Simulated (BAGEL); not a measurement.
# C3HBrF+ (SMILES F[c+]1cc1Br) at HF/def2-SVP (density fitting with qzvpp-jkfit)

What is the energy change on altering one bond length of C3HBrF+ at HF/def2-SVP (density fitting with qzvpp-jkfit)? 

The results are computed with BAGEL 1.2.2.

6 further runs of the same task are left out: 6 that didn't finish.

### Step 1. The molecule

C3HBrF+: 6 atoms, total charge +1, spin state singlet. SMILES: `F[c+]1cc1Br`. The coordinates come from a GFN2-xTB relaxation.

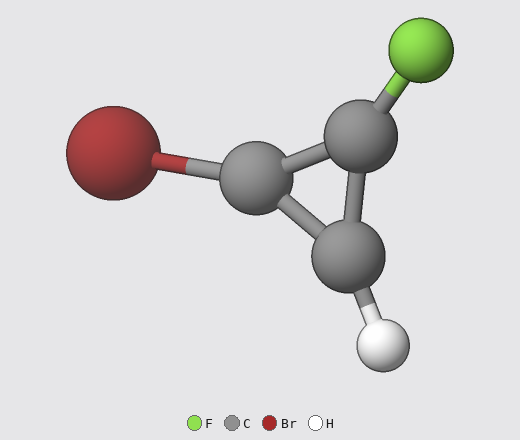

The structure, seen from a chosen angle (fluorine green, carbon grey, bromine red, hydrogen white).

### Step 2. The energy at HF/def2-SVP (density fitting with qzvpp-jkfit)

job.json reads:

```json
{ "bagel" : [

{
  "title" : "molecule",
  "basis" : "svp",
  "df_basis" : "qzvpp-jkfit",
  "angstrom" : true,
  "geometry" : [
    { "atom" : "F", "xyz" : [       0.095680,      -2.063950,      -0.303150 ] },
    { "atom" : "C", "xyz" : [       0.076140,      -0.828840,      -0.064070 ] },
    { "atom" : "C", "xyz" : [       0.440350,       0.233500,       0.720350 ] },
    { "atom" : "C", "xyz" : [      -0.345650,       0.461600,      -0.426300 ] },
    { "atom" : "Br", "xyz" : [      -1.217880,       1.575780,      -1.510740 ] },
    { "atom" : "H", "xyz" : [       0.951360,       0.621900,       1.583910 ] }
  ]
},

{ "title" : "hf", "charge" : 1 },

{ "title" : "print", "file" : "orbitals.molden", "orbitals" : true }

]}
```

Run with:

```console
$ BAGEL_NUM_THREADS=1 BAGEL job.json > job.out
```

What it wrote:

```text
* using 1 threads per process

  ===============================================================
  ===============================================================

  *** Geometry ***

  { "atom" : "F", "xyz" : [      0.180809,     -3.900300,     -0.572870 ] },
  { "atom" : "C", "xyz" : [      0.143884,     -1.566281,     -0.121075 ] },
  { "atom" : "C", "xyz" : [      0.832141,      0.441251,      1.361264 ] },
  { "atom" : "C", "xyz" : [     -0.653184,      0.872298,     -0.805590 ] },
  { "atom" : "Br", "xyz" : [     -2.301460,      2.977793,     -2.854885 ] },
  { "atom" : "H", "xyz" : [      1.797810,      1.175221,      2.993156 ] },

  Number of auxiliary basis functions:      586

  Since a DF basis is specified, we compute 2- and 3-index integrals:
    o Being stored without compression. Storage requirement is 0.041 GB

  Number of basis functions:       93
  Number of electrons      :       63

    * METHOD: MOLECULE                             0.34

  *** RHF ***

  === Nuclear Repulsion ===
   273.2791513641

      * DIIS with orbital gradients will be used.

  === RHF iteration (svp) ===
      0      -2785.05004902          0.01253987           0.14
      1      -2785.13634631          0.00720195           0.15
      2      -2785.16629242          0.00167416           0.14
      3      -2785.16893914          0.00035933           0.15
      4      -2785.16910609          0.00016297           0.14
      5      -2785.16913703          0.00005294           0.14
      6      -2785.16914206          0.00001596           0.14
      7      -2785.16914255          0.00000715           0.15
      8      -2785.16914261          0.00000259           0.14
      9      -2785.16914262          0.00000125           0.14
     10      -2785.16914262          0.00000051           0.13
     11      -2785.16914262          0.00000024           0.15
     12      -2785.16914262          0.00000010           0.14
     13      -2785.16914262          0.00000005           0.14
     14      -2785.16914262          0.00000002           0.14
     15      -2785.16914262          0.00000001           0.14
     16      -2785.16914262          0.00000001           0.14
    * SCF iteration converged.

    * Permanent dipole moment:
           (   -1.024040,     0.359539,    -1.480775) a.u.

    * METHOD: HF                                   2.70

    * METHOD: PRINT                                0.01

  ===============================================================
```

Run time: 3.3 s. Hardware: 1 thread of Arm Neoverse V2, shared host; peak memory 0.16 GiB.

### Step 3. The distorted shape at the same level

input.json reads:

```json
{ "bagel" : [

{
  "title" : "molecule",
  "basis" : "svp",
  "df_basis" : "qzvpp-jkfit",
  "angstrom" : "true",
  "geometry" : [
    { "atom" : "F", "xyz" : [   -0.057639,   -2.180482,   -0.562244 ] },
    { "atom" : "C", "xyz" : [   -0.077179,   -0.945372,   -0.323164 ] },
    { "atom" : "C", "xyz" : [    0.287031,    0.116968,    0.461256 ] },
    { "atom" : "C", "xyz" : [   -0.498969,    0.345068,   -0.685394 ] },
    { "atom" : "Br", "xyz" : [   -1.371199,    1.459248,   -1.769834 ] },
    { "atom" : "H", "xyz" : [    0.951360,    0.621900,    1.583910 ] }
  ]
},
{
  "title" : "hf",
  "charge" : 1
},
{
  "title" : "print",
  "file" : "orbitals.molden",
  "orbitals" : "true"
}

]}
```

Run with:

```console
$ BAGEL_NUM_THREADS=1 BAGEL input.json > input.out
```

What it wrote:

```text
* using 1 threads per process

  ===============================================================
  ===============================================================

  *** Geometry ***

  { "atom" : "F", "xyz" : [     -0.108922,     -4.120514,     -1.062487 ] },
  { "atom" : "C", "xyz" : [     -0.145847,     -1.786494,     -0.610691 ] },
  { "atom" : "C", "xyz" : [      0.542410,      0.221037,      0.871648 ] },
  { "atom" : "C", "xyz" : [     -0.942915,      0.652084,     -1.295207 ] },
  { "atom" : "Br", "xyz" : [     -2.591191,      2.757579,     -3.344502 ] },
  { "atom" : "H", "xyz" : [      1.797810,      1.175221,      2.993156 ] },

  Number of auxiliary basis functions:      586

  Since a DF basis is specified, we compute 2- and 3-index integrals:
    o Being stored without compression. Storage requirement is 0.041 GB

  Number of basis functions:       93
  Number of electrons      :       63

    * METHOD: MOLECULE                             0.36

  *** RHF ***

  === Nuclear Repulsion ===
   271.8795689894

      * DIIS with orbital gradients will be used.

  === RHF iteration (svp) ===
      0      -2785.00965466          0.01212942           0.15
      1      -2785.09437857          0.00704503           0.15
      2      -2785.12367359          0.00167589           0.15
      3      -2785.12651293          0.00035900           0.15
      4      -2785.12668693          0.00015716           0.15
      5      -2785.12671447          0.00005085           0.15
      6      -2785.12671870          0.00001511           0.14
      7      -2785.12671915          0.00000662           0.15
      8      -2785.12671920          0.00000243           0.15
      9      -2785.12671920          0.00000111           0.14
     10      -2785.12671921          0.00000046           0.14
     11      -2785.12671921          0.00000022           0.15
     12      -2785.12671921          0.00000010           0.12
     13      -2785.12671921          0.00000004           0.13
     14      -2785.12671921          0.00000002           0.13
     15      -2785.12671921          0.00000001           0.13
    * SCF iteration converged.

    * Permanent dipole moment:
           (   -1.139504,     0.292426,    -1.671480) a.u.

    * METHOD: HF                                   2.57

    * METHOD: PRINT                                0.01

  ===============================================================
```

Run time: 3.3 s. Hardware: 1 thread of Arm Neoverse V2, shared host; peak memory 0.16 GiB.

### Step 4. What came out

At HF/def2-SVP (density fitting with qzvpp-jkfit):

| quantity | value |
| --- | --- |
| first shape: total energy | -2785.16914 Eh |
| first shape: HOMO energy | -17.44 eV |
| first shape: LUMO energy | -3.75 eV |
| first shape: HOMO–LUMO gap | 13.69 eV |
| distorted shape: total energy | -2785.12672 Eh |
| distorted shape: HOMO energy | -17.30 eV |
| distorted shape: LUMO energy | -3.55 eV |
| distorted shape: HOMO–LUMO gap | 13.75 eV |
| energy change with the C3–H6 bond stretched from 1.076 to 1.399 Å | 1.154 eV |

What this shows: With the C3–H6 bond stretched from 1.076 to 1.399 Å the energy rises by 1.15 eV (111 kJ/mol). The first shape isn't relaxed at this level, so the change isn't measured from a minimum.
